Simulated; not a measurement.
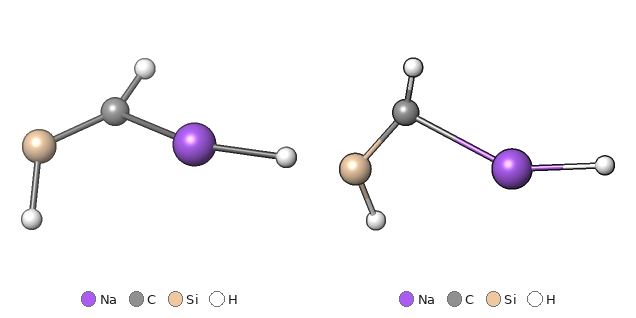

Two views of one molecule.

Computed geometry: PBE0-D4/def2-TZVP optimisation. No frequency run is at hand to confirm it as a minimum.

Describe the molecule.

It has 6 atoms: 1 carbon, 3 hydrogen, 1 sodium and 1 silicon (CH₃NaSi). The point group is C1. Coordination, clear cases only: 1 Na bent; 1 Si bent.

The parts below concern this one geometry. Atoms keep their numbers from picture to picture.

Electronic properties

No frequency run is at hand to confirm it as a minimum. Level of theory: RKS PBE0-D4/def2-TZVPP.

What is the HOMO energy (Kohn–Sham orbital)?

Answer. −5.21 eV.

Estimate the HOMO–LUMO gap.

Answer. 1.25 eV.

Dipole moment

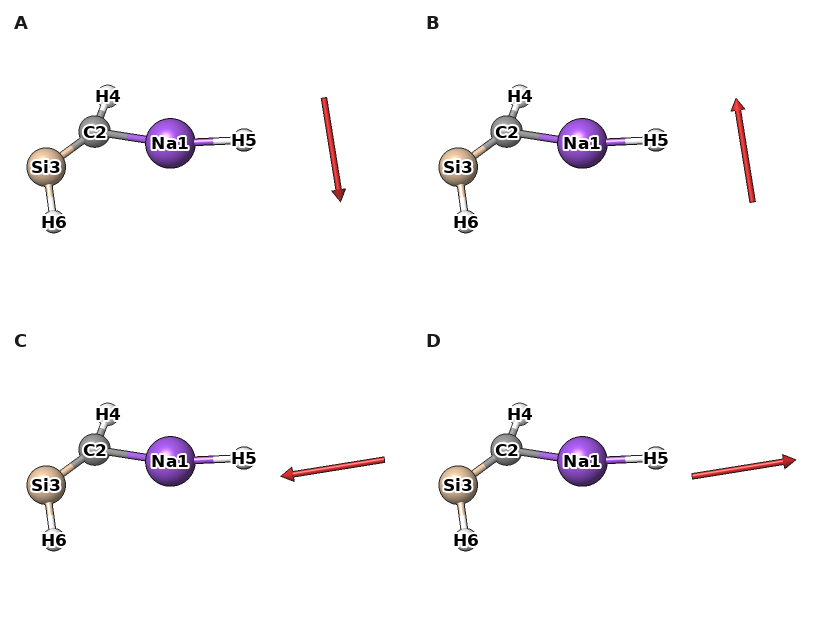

The same molecule four times, each with an arrow. No frequency run is at hand to confirm it as a minimum. Level of theory: RKS PBE0-D4/def2-TZVP.

Which arrow points along the dipole moment, from the negative to the positive end?

Answer. C. The dipole moment is 6.31 D; it points from the side of H5 to the side of Si3, H6 (the outermost atoms at the two ends).

Charges

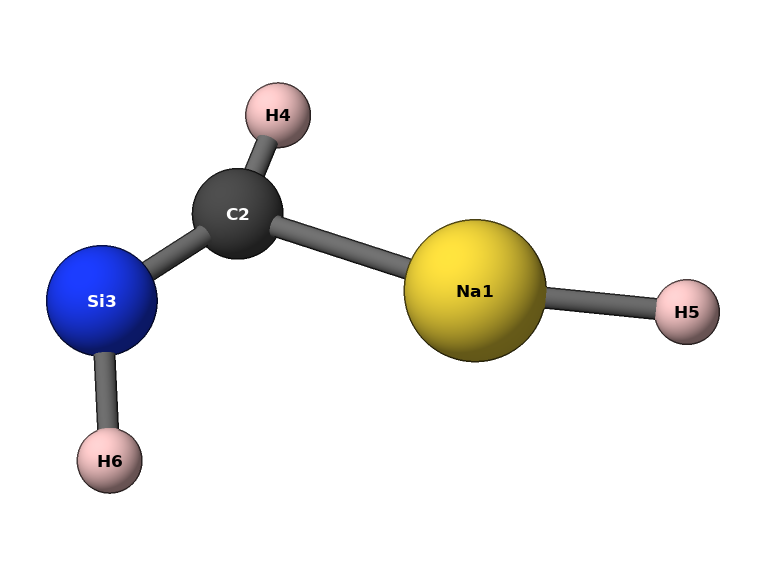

The questions are on Mulliken charges. No frequency run is at hand to confirm it as a minimum. Level of theory: RKS PBE0-D4/def2-TZVP.

List the Mulliken charges.

```
atom  value (e)
 Na1       0.29
  C2      −0.40
 Si3       0.10
  H4       0.20
  H5      −0.25
  H6       0.07
```

Mulliken values depend strongly on the basis set and can even reverse the polarity of a bond.

Wall times with 6 atoms in the input: PBE0-D4/def2-TZVPP, 1.9 s; PBE0-D4/def2-TZVP, 24 s. They ran on 2 threads of Arm Neoverse V2. Launch command: `dft run in.yaml --threads 2 --pin off --events-out ev --progress --plain --max-ram 4352MiB`. The times give a sense of scale, and aren't a controlled comparison. The hosts were shared, so the times are rough. The program was a development build.
